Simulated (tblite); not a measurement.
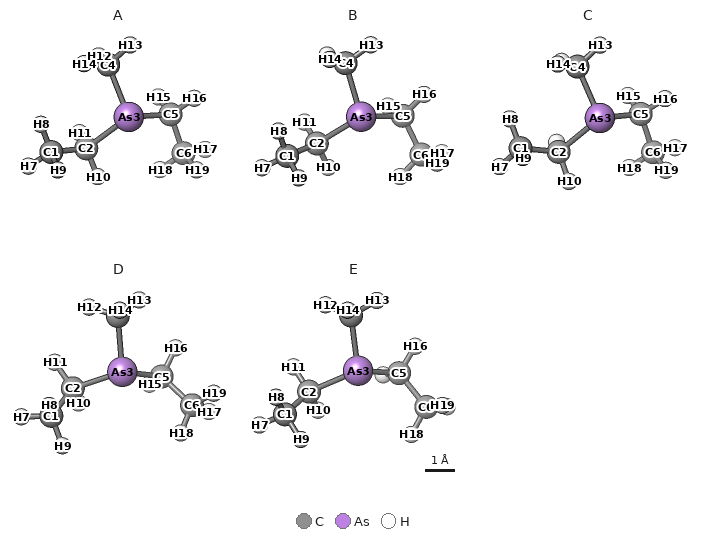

5 geometries from one relaxation of C5H13As (charge +1, multiplicity 2), in shuffled order. Style: ball-and-stick. Shown at a tilt.

All numbers below come from GFN2-xTB geometry optimisation, gas phase in tblite 0.8.0. 

Order the frames from highest to lowest energy.

Answer. D, E, B, A, C. They are steps 0, 65, 82, 107, 167, at +11.1 kcal/mol, +3.50 kcal/mol, +1.53 kcal/mol, +0.46 kcal/mol relative to the last. The largest move after the best rigid fit is that of H10, 1.84 Å. By element the largest moves are H 1.84 Å, C 0.88 Å, As 0.39 Å. Some distances before and after: C1–H7 1.128 → 1.090 Å, As3–C4 1.990 → 1.958 Å, As3–C5 1.966 → 1.997 Å, C1–H8 1.116 → 1.090 Å. Among the angles between lasting bonds that change: As3–C5–H15 112.8° → 104.0°, H10–C2–H11 114.2° → 108.9°, As3–C2–H11 107.1° → 102.9°. Among other motions, groups turn about As3–C5 by about 65°, C2–As3 by about 65°, As3–C4 by about 40°. After 167 geometry steps the energy has fallen by 11.1 kcal/mol. Cost: 0.88 s on 1 thread of Arm Neoverse V2 (shared host).
